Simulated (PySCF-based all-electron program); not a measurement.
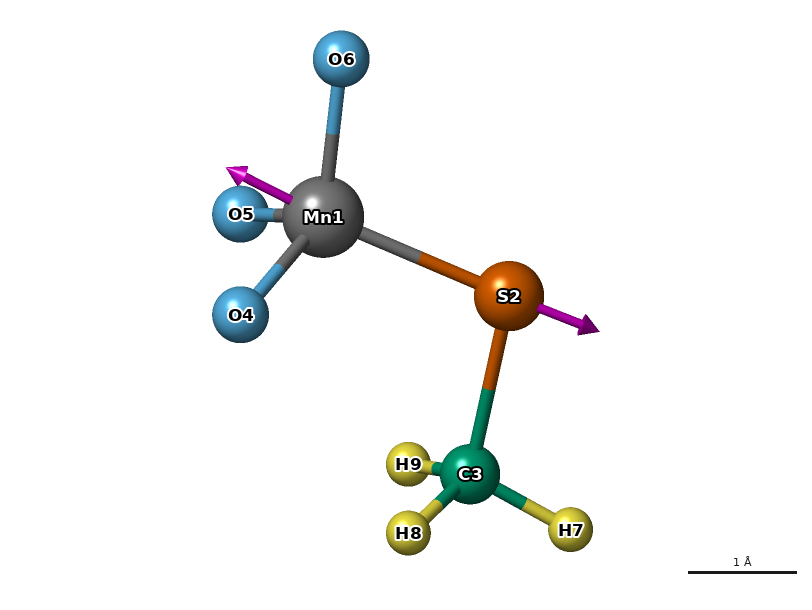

Arrows show the forces on the atoms, 0.1 Å of arrow for 1 eV/Å; forces under a tenth of the largest aren't drawn. The species is neutral and a spin singlet. Level of theory: PBE, all-electron, scalar-relativistic (Koelling-Harmon), large uncontracted Gaussian sets (PySCF-based all-electron program).

> On which atom is the force largest, and how large is it?

On Mn1: 6.95 eV/Å.

> Which bond do the forces act along most?

Mn1–S2, now 1.908 Å: the forces push its atoms apart, so a first step downhill lengthens it.

List the force components in the frame of the picture (x right, y up, z towards the viewer), in eV/Å.

| atom | Fx | Fy | Fz |
| --- | --- | --- | --- |
| Mn1 | −6.11 | 3.10 | 1.19 |
| S2 | 5.76 | −2.27 | −0.87 |
| C3 | −0.06 | 0.09 | 0.03 |
| O4 | −0.03 | −0.32 | −0.07 |
| O5 | −0.03 | −0.28 | −0.16 |
| O6 | 0.51 | −0.33 | −0.13 |
| H7 | 0.27 | 0.05 | 0.02 |
| H8 | −0.15 | −0.08 | 0.16 |
| H9 | −0.15 | 0.04 | −0.17 |
